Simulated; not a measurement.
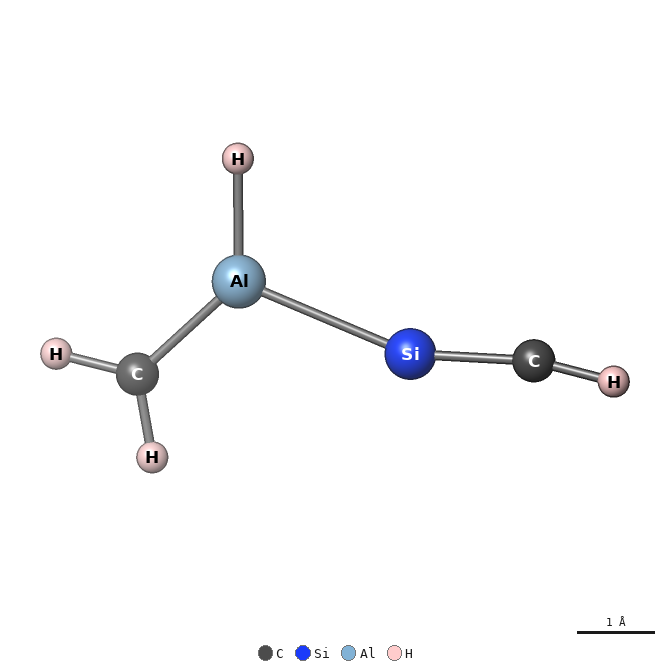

Depth is shown by fading: the farther an atom, the more it takes the colour of the background. Charge −1, singlet. The computed structure is the end point of a PBE-D4/def2-SVPD optimisation. No frequency run is at hand to confirm it as a minimum. Masses are those of the most abundant isotopes; constants are for the rigid equilibrium geometry.

> What kind of rotor is it, and what are its rotational constants in GHz?

An asymmetric top (Cs): A = 19.8, B = 1.83, C = 1.68 GHz. Ray's parameter κ is −0.98, close to the prolate limit.

Cost: the run behind this (8 atoms in its input) took 20 s (wall time) on 2 threads of Arm Neoverse V1. The host was shared, and the program was a development build.
